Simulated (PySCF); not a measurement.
Excited-state calculation of C₅H₉NOSi

C₅H₉NOSi, SMILES COc1ccn([SiH3])c1, computed with TDA PW91/def2-SVPD, vertical, gas phase, core orbitals frozen in the response (PySCF 2.14.0).

The geometry comes from this level: GFN2-xTB. It belongs to a series of runs on one base structure; here: PW91/def2-SVPD; 12 states, TDA; grid level 1; level_shift 0.3.

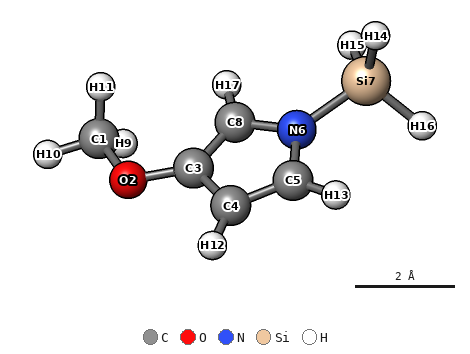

Figure 1. The structure (ball-and-stick view, seen at a tilt; atoms are numbered from 1 in the order of the input).

## Input file
```
{"job": {"kind": "uv", "xc": "PW91", "basis": "def2-SVPD", "nstates": 12, "ntriplets": 2, "tda": true, "grid": 1, "scf": {"level_shift": 0.3}}, "charge": 0, "multiplicity": 1}
C     -2.942122     0.407665     0.057932
O     -2.240376    -0.806930    -0.008361
C     -0.880698    -0.700226    -0.028778
C     -0.020592    -1.829606    -0.100597
C      1.251720    -1.347852    -0.105979
N      1.234872     0.017605    -0.045105
Si     2.637819     1.051716     0.043403
C     -0.085997     0.409710     0.006234
H     -2.724239     1.042457    -0.808358
H     -3.999853     0.148970     0.061187
H     -2.697765     0.959747     0.972517
H     -0.334999    -2.852255    -0.143775
H      2.183630    -1.876175    -0.150736
H      3.215371     0.958537     1.386926
H      2.148710     2.398608    -0.236914
H      3.579782     0.579316    -0.970106
H     -0.332260     1.450743     0.060600
```

The first line tells a small driver script what to run in PySCF; the rest is the geometry in Å.

Launched with:
```bash
OMP_NUM_THREADS=1 python <driver script> task.json out
```

## What the program printed
```
final grid: 64864 points
cycle   1  E = -614.8552166932  dE =  1.051e+00  |g| = 6.053e-01  |ddm| = 8.414e+00
cycle   2  E = -614.8712769888  dE = -1.606e-02  |g| = 6.489e-01  |ddm| = 1.790e+00
cycle   3  E = -614.9399151672  dE = -6.864e-02  |g| = 1.574e-01  |ddm| = 8.429e-01
cycle   4  E = -614.9455222047  dE = -5.607e-03  |g| = 4.710e-02  |ddm| = 3.477e-01
cycle   5  E = -614.9460033630  dE = -4.812e-04  |g| = 7.178e-03  |ddm| = 1.022e-01
cycle   6  E = -614.9460226291  dE = -1.927e-05  |g| = 3.687e-03  |ddm| = 3.237e-02
cycle   7  E = -614.9460267777  dE = -4.149e-06  |g| = 1.653e-03  |ddm| = 1.347e-02
cycle   8  E = -614.9460277244  dE = -9.468e-07  |g| = 5.914e-04  |ddm| = 6.252e-03
cycle   9  E = -614.9460279378  dE = -2.134e-07  |g| = 2.682e-04  |ddm| = 2.583e-03
cycle  10  E = -614.9460279991  dE = -6.126e-08  |g| = 1.393e-04  |ddm| = 1.309e-03
cycle  11  E = -614.9460280190  dE = -1.993e-08  |g| = 8.017e-05  |ddm| = 6.291e-04
cycle  12  E = -614.9460280261  dE = -7.073e-09  |g| = 4.399e-05  |ddm| = 3.478e-04
cycle  13  E = -614.9460280286  dE = -2.444e-09  |g| = 2.766e-05  |ddm| = 1.915e-04
cycle  14  E = -614.9460280295  dE = -9.200e-10  |g| = 1.587e-05  |ddm| = 1.042e-04
level shift removed, Fock matrix diagonalised once more
converged SCF energy = -614.9460280295

Static polarisability (au): isotropic 98.608, principal 70.207 99.919 125.698

Singlet excitations
state   eV       nm        f      main configurations
  1   4.1410    299.4   0.00043   H->L 0.99
  2   4.7853    259.1   0.01052   H->L+2 0.95
  3   4.8852    253.8   0.00097   H-1->L 0.98
  4   5.0028    247.8   0.00789   H->L+1 0.43, H->L+3 0.36, H->L+5 0.11
  5   5.0700    244.5   0.01559   H->L+3 0.59, H->L+1 0.21, H->L+5 0.16
  6   5.1557    240.5   0.00478   H->L+4 0.97
  7   5.5156    224.8   0.00557   H-1->L+2 0.97
  8   5.6791    218.3   0.01222   H->L+6 0.66, H->L+5 0.22
  9   5.7663    215.0   0.00269   H-1->L+3 0.82, H->L+6 0.13
 10   5.8475    212.0   0.03688   H-1->L+4 0.44, H->L+5 0.18, H->L+6 0.12
 11   5.9034    210.0   0.02403   H-1->L+4 0.50, H->L+5 0.16
 12   6.0102    206.3   0.06875   H-1->L+1 0.33, H->L+7 0.28, H-1->L+5 0.26

Triplet excitations (Tamm-Dancoff, eV): 4.0467 4.1374
```

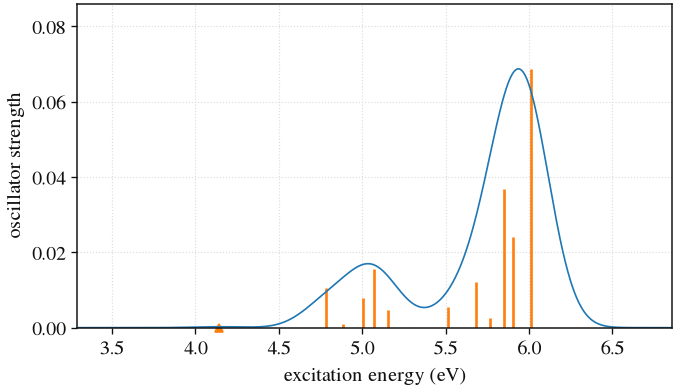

Figure 2. Computed excitations as sticks (degenerate states added up, dark ones marked on the axis), with a Gaussian envelope of 0.35 eV full width at half maximum, scaled to the tallest. Of the 12 states the lowest lies at 4.14 eV (f = 0.000); the strongest line is at 6.01 eV, or 206 nm (f = 0.069).

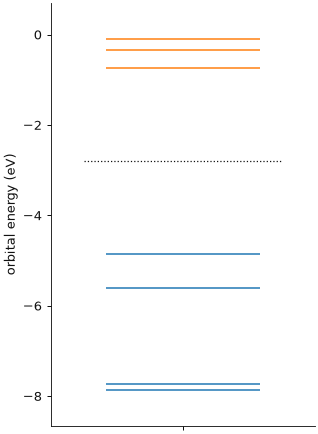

Figure 3. Orbital energies near the frontier; the dotted line parts filled from empty levels, and levels within 0.02 eV of each other stand side by side. Highest filled −4.86 eV, lowest empty −0.74 eV, 4.12 eV apart.

## Key numbers

```csv
quantity,value
outcome,converged
total energy,−614.946028 hartree
HOMO,−4.86 eV
LUMO,−0.74 eV
dipole moment,2.00 D
mean polarisability,98.61 a.u.
lowest singlet excitation,4.14 eV
hardware,"1 CPU thread, shared host"
wall time,49 s
peak memory,0.89 GiB
```

## Notes

Settings chosen away from the usual ones: PW91/def2-SVPD; 12 states, TDA; grid level 1; level_shift 0.3.

Hardware used: one thread of Arm Neoverse V1. The machine was shared with other jobs.
